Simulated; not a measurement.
# Gap series from Pd(111) / 4.0 Å vacuum / Pd(111), part 2 of 2

The current across several gaps between the same faces, first Pd(111) / 4.0 Å vacuum / Pd(111).

unnamed code; plane-wave DFT, PBE, PAW files; density and current solved under bias between two reservoirs (Landauer), atoms on ideal sites; PAW set soft_1.

So far. Step 2 (The sweep at 4.0 Å): I/V at 0.4 V is 0.2189 G0 per cell.

**3. Gap of 5.5 Å, plane to plane**

The electrodes are moved to 5.5 Å; the physical settings stay.

The cell differs from the one that the last finished run ended in (c 62.916 → 64.416 Å).

Input file input.yaml:

```yaml
crystal:
  lattice:
    - [2.7505039575, 0.0, 0.0]
    - [-1.3752519787, 2.3820063004, 0.0]
    - [0.0, 0.0, 64.4155415419]
  atoms:
    - { symbol: Pd, position: [0.0, 0.0, 0.1086694272] }
    - { symbol: Pd, position: [0.3333333333, 0.6666666667, 0.1435333284] }
    - { symbol: Pd, position: [0.6666666667, 0.3333333333, 0.1783972296] }
    - { symbol: Pd, position: [0.0, 0.0, 0.2132611308] }
    - { symbol: Pd, position: [0.3333333333, 0.6666666667, 0.248125032] }
    - { symbol: Pd, position: [0.6666666667, 0.3333333333, 0.2829889332] }
    - { symbol: Pd, position: [0.0, 0.0, 0.3178528345] }
    - { symbol: Pd, position: [0.3333333333, 0.6666666667, 0.3527167357] }
    - { symbol: Pd, position: [0.6666666667, 0.3333333333, 0.3875806369] }
    - { symbol: Pd, position: [0.0, 0.0, 0.4224445381] }
    - { symbol: Pd, position: [0.3333333333, 0.6666666667, 0.4573084393] }
    - { symbol: Pd, position: [0.0, 0.0, 0.5426915607] }
    - { symbol: Pd, position: [0.3333333333, 0.6666666667, 0.5775554619] }
    - { symbol: Pd, position: [0.6666666667, 0.3333333333, 0.6124193631] }
    - { symbol: Pd, position: [0.0, 0.0, 0.6472832643] }
    - { symbol: Pd, position: [0.3333333333, 0.6666666667, 0.6821471655] }
    - { symbol: Pd, position: [0.6666666667, 0.3333333333, 0.7170110668] }
    - { symbol: Pd, position: [0.0, 0.0, 0.751874968] }
    - { symbol: Pd, position: [0.3333333333, 0.6666666667, 0.7867388692] }
    - { symbol: Pd, position: [0.6666666667, 0.3333333333, 0.8216027704] }
    - { symbol: Pd, position: [0.0, 0.0, 0.8564666716] }
    - { symbol: Pd, position: [0.3333333333, 0.6666666667, 0.8913305728] }
kpoints:
  mp_grid: { grid: [8, 8, 1] }
hamiltonian:
  xc: pbe
  pseudopotentials: { kind: paw, paw: { folder: soft_1 } }
scf:
  occupations: { method: fermi_dirac, width: 0.1 }
  max_iter: 80
output:
  current_voltage:
    leads: [[4, 5], [15, 16]]
    bias: [0.4, 0.8]
    kmesh: [18, 18]
    de: 0.036
    electrode_ends: [10, 11]
  write_potential: true
  write_density: true
  volumetric_format: npy
```

On the command line:

```bash
> dft run input.yaml --threads 4 --pin off --max-ram 15360MiB --backend cpu --events-out ev --progress --plain --runs-dir out
```

Numbers of over 12 decimals in the logs are rounded to 6 here.

Log:

```text
[...]
Crystal: 22 atoms, lattice volume = 422.032 Å³
Basis set: ecut = 420 eV, 8261 PW (Γ)
Bands: 238, of which v1, the nominal top of the filled ones, is band 198 counted from 1 (197 counted from 0)
Symmetry: 12 space group operations
[...]
k-points: 10 of 64
[...]
SCF iter   1: F=—  HF=-153422.446323 eV  |F-HF|=—  |Δ(HF+E_count)|=         —  Δρ=1.38e-1  dr2=1.21e2  ethr=3.10e-3  ⟨swp⟩=5.6  Hψ=9216  notcnv=0  defer=85
[...]
SCF iter  13: F=-153402.040549 eV  HF=-153402.040549 eV  |F-HF|=6.55e-8  |Δ(HF+E_count)|=   1.24e-8  Δρ=2.23e-6  dr2=7.07e-8  ethr=2.53e-11  ⟨swp⟩=12.8  Hψ=9050  notcnv=0
SCF 1 converged in 13 iterations: F = -153402.040549 eV  dr2 = 7.07e-8
[...]
bias +0 V, iteration  1: dr2 1.83e-1 eV, mean Fermi level 13.9474 eV
bias +0 V, iteration  2: dr2 4.15e-3 eV, mean Fermi level 13.9454 eV
bias +0 V, iteration  3: dr2 2.42e-3 eV, mean Fermi level 13.9477 eV
bias +0 V, iteration  4: dr2 2.49e-4 eV, mean Fermi level 13.9469 eV
bias +0 V, iteration  5: dr2 5.12e-5 eV, mean Fermi level 13.9472 eV
bias +0 V, iteration  6: dr2 6.24e-6 eV, mean Fermi level 13.9472 eV
bias +0 V, iteration  7: dr2 9.98e-7 eV, mean Fermi level 13.9472 eV
bias +0 V, iteration  8: dr2 2.35e-7 eV, mean Fermi level 13.9472 eV
bias +0 V, iteration  9: dr2 3.61e-8 eV, mean Fermi level 13.9472 eV
bias +0.4 V, iteration  1: dr2 1.64e3 eV, mean Fermi level 13.9773 eV
bias +0.4 V, iteration  2: dr2 2.84e2 eV, mean Fermi level 13.9422 eV
bias +0.4 V, iteration  3: dr2 4.37e0 eV, mean Fermi level 13.9542 eV
bias +0.4 V, iteration  4: dr2 3.29e-1 eV, mean Fermi level 13.9486 eV
bias +0.4 V, iteration  5: dr2 1.24e-3 eV, mean Fermi level 13.9475 eV
bias +0.4 V, iteration  6: dr2 2.31e-3 eV, mean Fermi level 13.9475 eV
bias +0.4 V, iteration  7: dr2 3.68e-5 eV, mean Fermi level 13.9477 eV
bias +0.4 V, iteration  8: dr2 1.52e-5 eV, mean Fermi level 13.9476 eV
bias +0.4 V, iteration  9: dr2 1.05e-6 eV, mean Fermi level 13.9476 eV
bias +0.4 V, iteration 10: dr2 1.24e-7 eV, mean Fermi level 13.9476 eV
bias +0.4 V, iteration 11: dr2 7.38e-8 eV, mean Fermi level 13.9476 eV
bias +0.8 V, iteration  1: dr2 7.41e-4 eV, mean Fermi level 13.9480 eV
bias +0.8 V, iteration  2: dr2 1.32e-3 eV, mean Fermi level 13.9470 eV
bias +0.8 V, iteration  3: dr2 8.67e-4 eV, mean Fermi level 13.9468 eV
bias +0.8 V, iteration  4: dr2 7.87e-5 eV, mean Fermi level 13.9469 eV
bias +0.8 V, iteration  5: dr2 9.78e-6 eV, mean Fermi level 13.9469 eV
bias +0.8 V, iteration  6: dr2 4.58e-5 eV, mean Fermi level 13.9469 eV
bias +0.8 V, iteration  7: dr2 8.21e-6 eV, mean Fermi level 13.9469 eV
bias +0.8 V, iteration  8: dr2 5.41e-7 eV, mean Fermi level 13.9469 eV
bias +0.8 V, iteration  9: dr2 1.71e-7 eV, mean Fermi level 13.9469 eV
bias +0.8 V, iteration 10: dr2 6.19e-8 eV, mean Fermi level 13.9469 eV
transmission: 123 of 1221 steps passed
transmission: 245 of 1221 steps passed
[...]
transmission: 1295 of 1295 steps passed
[...]
SCF converged after 13 iterations
Free energy (F): -153402.040549 eV
[...]
Internal energy: -153400.662367 eV  (E = F + TS)
E sigma→0 (E₀):  -153401.351458 eV
Entropy (-TS):   -1.378182 eV (-62.645 meV/atom)
Fermi energy:    13.944228 eV
[...]
--- Band table (eV; the first three rows and the last of 10) ---
  k-point 0: bands = [... 194 lower, 13.1987, 13.1987, 13.1987, 13.1987, 13.2566, 13.3275, 13.4403, 13.4403, ... 36 higher]
  k-point 1: bands = [... 194 lower, 12.9834, 13.0130, 13.0131, 13.0232, 13.2205, 13.2205, 13.2892, 13.3287, ... 36 higher]
  k-point 2: bands = [... 194 lower, 13.1492, 13.1492, 13.2728, 13.2728, 13.3949, 13.4207, 13.4819, 13.4820, ... 36 higher]
  k-point 9: bands = [... 194 lower, 13.8832, 13.8832, 13.8971, 13.8973, 18.7639, 18.7639, 18.8213, 18.8215, ... 36 higher]
--- Current–voltage curve ---
[...]
electrodes : end at 29.46 and 34.96 Å
  density    : 277 bands, filled at a thermal energy of 1.000e-1 eV; current at 300 K
[...]
At 0 V the conductance is 1.1565e-6 S, 1.7652e13 S/m².
```

It took 6 min on 4 threads of Arm Neoverse V2, shared host; peak memory 3.5 GiB.

Numbers from this step:

| Property | Result |
| --- | --- |
| free energy | -153402.0405 eV |
| energy at zero smearing | -153401.3515 eV |
| Fermi energy | 13.94 eV |
| conductance at 0 V | 1.77e13 S/m² |
| conductance at 0 V per cell | 0.01493 G₀ |
| current at 0.4 V | 5.18e-7 A |
| voltage drop at 0.4 V | 0.3979 V |
| current at 0.8 V | 1.11e-6 A |
| voltage drop at 0.8 V | 0.7954 V |
| I/V at the lowest positive bias, per cell | 0.01673 G₀ |

Cell area 6.552 Å². The current through one cell, I by bias:

```
bias (V)  current through one cell, I (μA)
   0.000                                 0
   0.400                             0.518
   0.800                              1.11
```

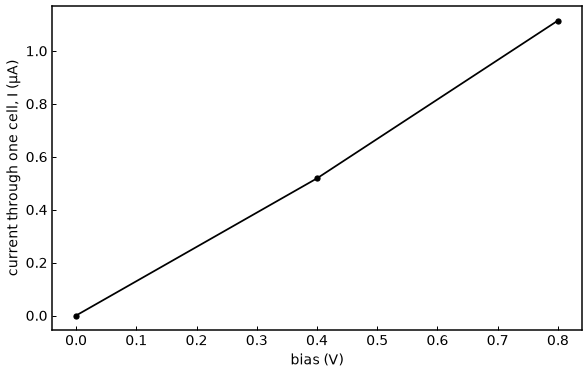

Current through one cell, I, plotted against bias.

Curves for up to five of the biases; the window between the two Fermi levels is ±V/2. Transmission per spin, zone mean against energy, zero at the mean Fermi level; read off at these points:

```
energy (eV)     0 V   0.4 V   0.8 V
     -0.684       -       -  0.0173
     -0.612       -       -  0.0394
     -0.540       -       -  0.0212
     -0.432       -  0.0182  0.0187
     -0.360       -  0.0168  0.0176
     -0.288  0.0217  0.0207  0.0159
     -0.216  0.0209  0.0198  0.0153
     -0.108  0.0183  0.0170  0.0194
     -0.036  0.0149  0.0167  0.0205
      0.000  0.0147  0.0170  0.0196
      0.036  0.0148  0.0162  0.0188
      0.108  0.0149  0.0153  0.0186
      0.216  0.0156  0.0157  0.0185
      0.288  0.0162  0.0163  0.0188
      0.360       -  0.0171  0.0178
      0.432       -  0.0179  0.0183
      0.540       -       -  0.0191
      0.612       -       -  0.0200
      0.684       -       -  0.0212
```

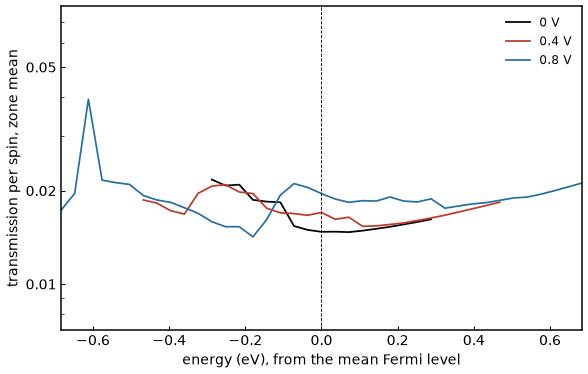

Transmission per spin, zone mean, plotted against energy.

The open channels of the leads at 0 V, zone mean by energy, zero at the Fermi level:

```
energy (eV)  channels left  channels right
     -0.288           1.98            1.98
     -0.252           2.13            2.13
     -0.216           2.02            2.02
     -0.180           1.94            1.94
     -0.144           1.83            1.83
     -0.108           1.81            1.81
     -0.072           1.59            1.59
     -0.036           1.43            1.43
      0.000           1.30            1.30
      0.036           1.02            1.02
      0.072           1.04            1.04
      0.108          0.910           0.910
      0.144          0.910           0.910
      0.180          0.781           0.781
      0.216          0.651           0.651
      0.252          0.568           0.568
      0.288          0.485           0.485
```

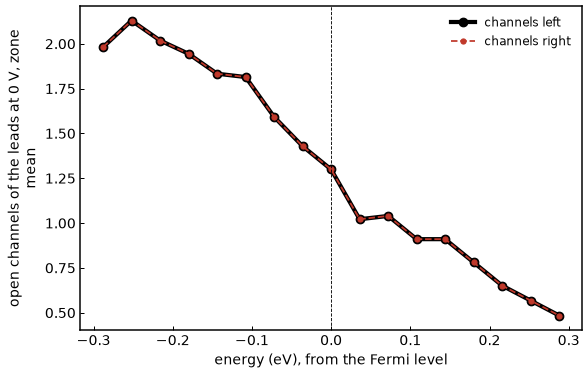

Open channels of the leads at 0 V, zone mean, plotted against energy.

Hartree potential energy less that at 0 V, planar mean against z:

```
z (Å)  0.4 V (eV)  0.8 V (eV)
    0    -0.00278    -0.00238
    5       0.179       0.358
   10       0.200       0.400
   15       0.200       0.398
   20       0.199       0.397
   25       0.200       0.399
   30       0.201       0.400
   35      -0.199      -0.399
   40      -0.199      -0.398
   45      -0.198      -0.397
   50      -0.199      -0.399
   55      -0.200      -0.400
   60      -0.163      -0.323
```

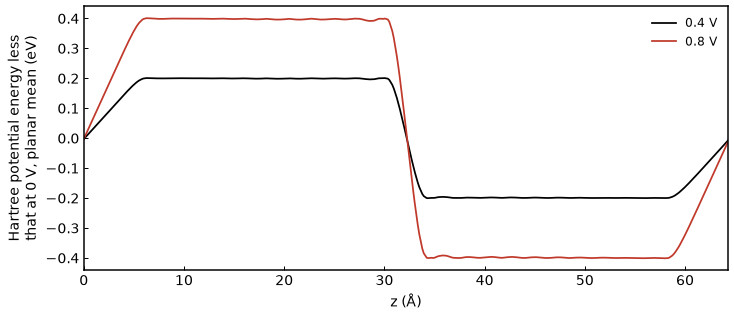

Hartree potential energy less that at 0 V, planar mean, plotted against z.

I/V at 0.4 V is 0.01673 G0 per cell, against 0.2189 at 4 Å.

By hand for the two widest gaps: β = ln(0.219/0.0167) / (5.5 − 4) Å = 1.71 Å⁻¹, and ħ²β²/8m = 0.9525 eV Å² × β² = 2.80 eV.

**4. Differences of the sweep at 4.0 Å**

This step: plane-wave DFT, PBE, PAW files; density and current solved under bias between two reservoirs (Landauer), differences of the sweep; PAW set soft_1.

Table of dI/dV by differences by bias:

```
bias (V)  dI/dV by differences (G0 a cell)
   0.200                             0.219
   0.600                             0.220
```

**5. Differences of the sweep at 5.5 Å**

Table of dI/dV by differences by bias:

```
bias (V)  dI/dV by differences (G0 a cell)
   0.200                            0.0167
   0.600                            0.0192
```

**6. The decay with the gap**

This step: plane-wave DFT, PBE, PAW files; density and current solved under bias between two reservoirs (Landauer), atoms on ideal sites; fit of ln against the gap; PAW set soft_1.

Table of conductance at 0 V by gap:

```
gap (Å)  conductance at 0 V (S/m²)
  4.000                     2.6e14
  5.500                     1.8e13
```

Current at 0.8 V against gap:

```
gap (Å)  current at 0.8 V (μA)
  4.000                   13.6
  5.500                   1.11
```

**7. Summary of results**

| Quantity | Value |
| --- | --- |
| I/V at 0.4 V, gap 4 Å | 0.2189 G0 per cell |
| I/V at 0.4 V, gap 5.5 Å | 0.01673 G0 per cell |
| decay constant β between the two widest gaps | 1.71 Å⁻¹ |
| apparent barrier ħ²β²/8m from the widest gaps | 2.80 eV |

Between the two widest gaps the current (at 0.4 V) falls by a factor of 5.6 per ångström (β = 1.7 Å⁻¹), an apparent barrier of 2.8 eV. The gaps are counted from plane to plane of nuclei. An apparent barrier under the work function is expected while the two surface potentials overlap. At 0.8 V the share of the bias that falls between the cuts in the two leads rises from 93 % at 4 Å to 99.4 % at 5.5 Å. On every other k-point the current at 5.5 Å differs by up to 7.7 % (at 0.4 V), a sign, though no proof, that the mesh serves.

[Logs are printed without paths, hosts, clocks, repeated set-up lines and the standing remarks that a program may print on its own settings, such as how far it seeks lower states.]

[Hosts, paths, dates, database ids (printed as entryN), source tags and the programs' standing remarks are cut or masked in the printed files.]
